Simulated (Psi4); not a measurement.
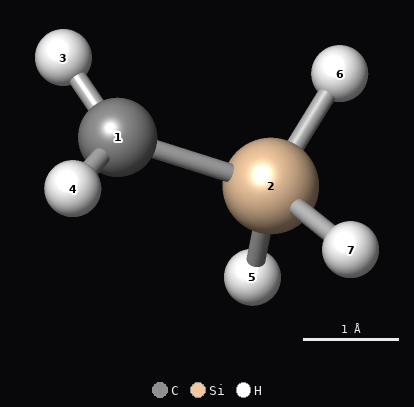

Figure 1. The structure as given in the input (ball-and-stick view, seen at a tilt; atoms are numbered from 1 in the order of the input). Bond lengths as drawn: C–H 1.09 Å, C–Si 1.84 Å and H–Si 1.49 Å.

# Single-point calculation, with input and output: CH$_{5}$Si (part 1 of 2)

System: CH$_{5}$Si, multiplicity 2.
Method: CCSD(T)/cc-pVDZ, UHF (Psi4 1.11).

The geometry comes from this level: PBE0-D4/def2-TZVP.

Input file (job.inp):
```
memory 1600 mb

molecule {
  0 2
  C     -0.32616673    -2.08436792     0.08957302
  Si     0.25001077     1.34132760    -0.05480206
  H     -2.15239806    -2.87654111     0.58298051
  H      1.11172588    -3.46726949    -0.38512618
  H     -0.36131564     2.37462985    -2.60612130
  H     -1.36003589     2.68360007     1.81753859
  H      2.95383091     1.90030859     0.46959694
  units au
  symmetry c1
}

set {
  basis cc-pVDZ
  reference uhf
  puream true
  scf_type pk
  num_frozen_docc 6
  d_convergence 1e-08
  e_convergence 1e-08
  maxiter 150
}

energy_value, wavefunction = energy("ccsd(t)", return_wfn=True)
```

Run as:
```bash
psi4 job.inp job.out -n 1
```

Output:
```
Psi4 1.11 release

   => Loading Basis Set <=

    Name: CC-PVDZ
    Role: ORBITAL
    Keyword: BASIS

         ---------------------------------------------------------
                                   SCF
                              UHF Reference
                        1 Threads,   1525 MiB Core
         ---------------------------------------------------------

  ==> Geometry <==

    Molecular point group: c1
    Full point group: C1

    Geometry (in Bohr), charge = 0, multiplicity = 2:

       Center              X                  Y                   Z               Mass
    ------------   -----------------  -----------------  -----------------  -----------------
         C           -0.398892794578    -2.376116004629     0.102466115732    12.000000000000
         SI           0.177284705422     1.049579515371    -0.041908964268    27.976926534650
         H           -2.225124124578    -3.168289194629     0.595873605732     1.007825032230
         H            1.038999815422    -3.759017574629    -0.372233084268     1.007825032230
         H           -0.434041704578     2.082881765371    -2.593228204268     1.007825032230
         H           -1.432761954578     2.391851985371     1.830431685732     1.007825032230
         H            2.881104845422     1.608560505371     0.482490035732     1.007825032230

  Running in c1 symmetry.

  Rotational constants: A =      2.23180  B =      0.40239  C =      0.38621 [cm^-1]
  Rotational constants: A =  66907.57703  B =  12063.20013  C =  11578.32774 [MHz]
  Nuclear repulsion =   56.021931234496002

  Charge       = 0
  Multiplicity = 2
  Electrons    = 25
  Nalpha       = 13
  Nbeta        = 12

  ==> Algorithm <==

  SCF Algorithm Type is PK.
  DIIS enabled.
  MOM disabled.
  Fractional occupation disabled.
  Guess Type is SAD.
  Energy threshold   = 1.00e-08
  Density threshold  = 1.00e-08
  Integral threshold = 1.00e-12

  ==> Primary Basis <==

  Basis Set: CC-PVDZ
    Blend: CC-PVDZ
    Number of shells: 29
    Number of basis functions: 57
    Number of Cartesian functions: 59
    Spherical Harmonics?: true
    Max angular momentum: 2

  ==> Integral Setup <==

  Using in-core PK algorithm.
   Calculation information:
      Number of atoms:                   7
      Number of AO shells:              29
      Number of primitives:             97
      Number of atomic orbitals:        59
      Number of basis functions:        57

      Integral cutoff                 1.00e-12
      Number of threads:                 1

  Performing in-core PK
  Using 2734062 doubles for integral storage.
  We computed 94820 shell quartets total.
  Whereas there are 94830 unique shell quartets.

  ==> DiskJK: Disk-Based J/K Matrices <==

    J tasked:                  Yes
    K tasked:                  Yes
    wK tasked:                  No
    Memory [MiB]:             1144
    Schwarz Cutoff:          1E-12

  Minimum eigenvalue in the overlap matrix is 9.2596795637E-03.
  Reciprocal condition number of the overlap matrix is 2.1018328359E-03.
    Using symmetric orthogonalization.

  ==> Pre-Iterations <==

  SCF Guess: Superposition of Atomic Densities via on-the-fly atomic UHF (no occupation information).

   -------------------------
    Irrep   Nso     Nmo
   -------------------------
     A         57      57
   -------------------------
    Total      57      57
   -------------------------

  ==> Iterations <==

                        Total Energy        Delta E     RMS |[F,P]|

   @UHF iter SAD:  -328.88443840143418   -3.28884e+02   0.00000e+00
   @UHF iter   1:  -329.59131316870582   -7.06875e-01   4.43079e-03 DIIS/ADIIS
   @UHF iter   2:  -329.65040072712173   -5.90876e-02   1.84696e-03 DIIS/ADIIS
   @UHF iter   3:  -329.65986376980464   -9.46304e-03   5.87502e-04 DIIS/ADIIS
   @UHF iter   4:  -329.66186299825671   -1.99923e-03   1.53146e-04 DIIS/ADIIS
   @UHF iter   5:  -329.66200932581836   -1.46328e-04   7.19600e-05 DIIS
   @UHF iter   6:  -329.66204678320457   -3.74574e-05   2.65054e-05 DIIS
   @UHF iter   7:  -329.66205227665080   -5.49345e-06   6.53040e-06 DIIS
   @UHF iter   8:  -329.66205254736309   -2.70712e-07   2.10240e-06 DIIS
   @UHF iter   9:  -329.66205257444449   -2.70814e-08   5.90209e-07 DIIS
   @UHF iter  10:  -329.66205257679405   -2.34957e-09   1.50149e-07 DIIS
   @UHF iter  11:  -329.66205257695322   -1.59162e-10   5.63949e-08 DIIS
   @UHF iter  12:  -329.66205257697976   -2.65459e-11   2.53919e-08 DIIS
   @UHF iter  13:  -329.66205257698641   -6.65068e-12   8.35591e-09 DIIS
  Energy and wave function converged.

  ==> Post-Iterations <==

   @Spin Contamination Metric:   1.079319050E-02
   @S^2 Expected:                7.500000000E-01
   @S^2 Observed:                7.607931905E-01
   @S   Expected:                5.000000000E-01
   @S   Observed:                5.000000000E-01

    Orbital Energies [Eh]
    ---------------------

    Alpha Occupied:

       1A    -68.777625     2A    -11.241749     3A     -6.127063
       4A     -4.233397     5A     -4.233081     6A     -4.232695
       7A     -0.953250     8A     -0.705721     9A     -0.588790
      10A     -0.498145    11A     -0.494032    12A     -0.472057
      13A     -0.382082

    Alpha Virtual:

      14A      0.158617    15A      0.189417    16A      0.202343
      17A      0.229218    18A      0.247507    19A      0.248895
      20A      0.421437    21A      0.429021    22A      0.493124
      23A      0.510111    24A      0.534493    25A      0.554676
      26A      0.593755    27A      0.618087    28A      0.628387
      29A      0.733964    30A      0.734768    31A      0.859641
      32A      0.881194    33A      0.940539    34A      1.053311
      35A      1.089881    36A      1.135479    37A      1.169293
      38A      1.226395    39A      1.388225    40A      1.491755
      41A      1.642455    42A      1.682366    43A      1.722273
      44A      1.756828    45A      1.783017    46A      1.852580
      47A      1.867491    48A      1.944674    49A      2.037320
      50A      2.086809    51A      2.125885    52A      2.154402
      53A      2.273170    54A      2.312632    55A      2.408188
      56A      2.778632    57A      2.807204

    Beta Occupied:

       1A    -68.778403     2A    -11.219043     3A     -6.128232
       4A     -4.234723     5A     -4.234059     6A     -4.234030
       7A     -0.867399     8A     -0.698618     9A     -0.574167
      10A     -0.473023    11A     -0.470726    12A     -0.469246

    Beta Virtual:

      13A      0.091952    14A      0.166760    15A      0.189022
      16A      0.229962    17A      0.240169    18A      0.253669
      19A      0.257673    20A      0.422007    21A      0.429284
      22A      0.492561    23A      0.522498    24A      0.542342
      25A      0.575258    26A      0.606540    27A      0.625901
      28A      0.627778    29A      0.750282    30A      0.854727
      31A      0.885163    32A      0.892801    33A      0.947200
      34A      1.079747    35A      1.111109    36A      1.143659
      37A      1.195426    38A      1.269518    39A      1.434011
      40A      1.494434    41A      1.643982    42A      1.700399
      43A      1.735108    44A      1.757595    45A      1.792240
      46A      1.858092    47A      1.884715    48A      1.974872
      49A      2.061785    50A      2.109926    51A      2.133869
      52A      2.156353    53A      2.279029    54A      2.319166
      55A      2.413528    56A      2.785116    57A      2.814991

    Final Occupation by Irrep:
              A
    DOCC [    12 ]
    SOCC [     1 ]
    NA   [    13 ]
    NB   [    12 ]

  @UHF Final Energy:  -329.66205257698641

   => Energetics <=

    Nuclear Repulsion Energy =             56.0219312344960017
    One-Electron Energy =                -566.0466105771741923
    Two-Electron Energy =                 180.3626267656918003
    Total Energy =                       -329.6620525769864116

  UHF NO Occupations:
  HONO-2 :   11  A 1.9991967
  HONO-1 :   12  A 1.9965612
  HONO-0 :   13  A 1.0000000
  LUNO+0 :   14  A 0.0034388
  LUNO+1 :   15  A 0.0008033
  LUNO+2 :   16  A 0.0007408
  LUNO+3 :   17  A 0.0003890

Computation Completed

Properties will be evaluated at   0.000000,   0.000000,   0.000000 [a0]

Properties computed using the SCF density matrix

 Multipole Moments:

 ------------------------------------------------------------------------------------
     Multipole            Electronic (a.u.)      Nuclear  (a.u.)        Total (a.u.)
 ------------------------------------------------------------------------------------

 L = 1.  Multiply by 2.5417464519 to convert [e a0] to [Debye]
 Dipole X            :          0.0351442           -0.0831940           -0.0480498
 Dipole Y            :          0.1164732           -0.4065953           -0.2901221
 Dipole Z            :          0.0413228           -0.0285948            0.0127281
 Magnitude           :                                                    0.2943495

 ------------------------------------------------------------------------------------

	total time  =          3 seconds =       0.05 minutes
 MINTS: Wrapper to libmints.

   Calculation information:
      Number of threads:                 1
      Number of atoms:                   7
      Number of AO shells:              29
      Number of SO shells:              29
      Number of primitives:             97
      Number of atomic orbitals:        59
      Number of basis functions:        57

      Number of irreps:                  1
      Integral cutoff                 1.00e-12
      Number of functions per irrep: [  57 ]

 OEINTS: Overlap, kinetic, potential, dipole, and quadrupole integrals
         stored in file 35.

      Computing two-electron integrals...done
      Computed 1346970 non-zero two-electron integrals.
        Stored in file 33.

	Wfn Parameters:
	--------------------
	Wavefunction         = CCSD_T
	Number of irreps     = 1
	Number of MOs        = 57
	Number of active MOs = 51
	AO-Basis             = NONE
	Semicanonical        = false
	Reference            = UHF
	Print Level          = 1
```

The Psi4 run behind this (7 atoms in its input) took 14 s on one thread of Intel Xeon Platinum 8259CL (Skylake/Cascade Lake). The host was shared with other jobs.
